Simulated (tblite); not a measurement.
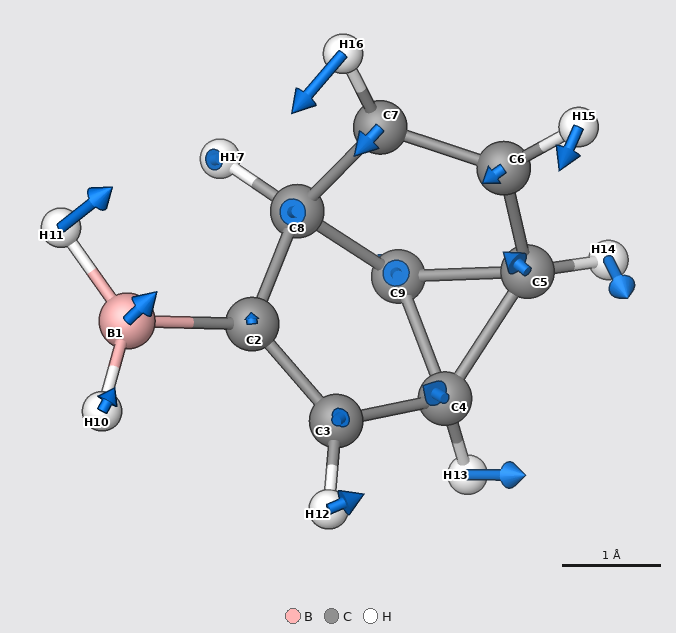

A relaxation of C$_{8}$H$_{9}$B. The starting structure is drawn; blue arrows show the displacements, 3 times their true length. The two geometries are superimposed by the best rigid fit.

The picture is a ball-and-stick view, seen at a tilt.

All numbers below come from GFN2-xTB geometry optimisation, gas phase (tblite 0.8.0). 

Atoms of which element are displaced furthest, and by how much?

Answer. Hydrogen: up to 0.28 Å, against 0.15 Å for boron.

What did the optimiser do to the structure, and how much energy did it gain?

Answer. Over 57 geometry steps the energy falls by 71.5 kJ/mol. The atom that moves furthest after the best rigid fit is an H atom (0.28 Å). By element the largest moves are H 0.28 Å, B 0.15 Å, C 0.14 Å. Some distances before and after: C–C 1.505 → 1.447 Å, B–C 1.578 → 1.525 Å, C–C 1.317 → 1.358 Å, C–H 1.117 → 1.081 Å. Among the angles between lasting bonds that change: C–C–H 108.8° → 123.1°, C–C–H 110.7° → 122.9°, C–C–C 107.3° → 95.3°. The run took 0.39 s on 1 thread of Arm Neoverse V1, with other jobs on the host.
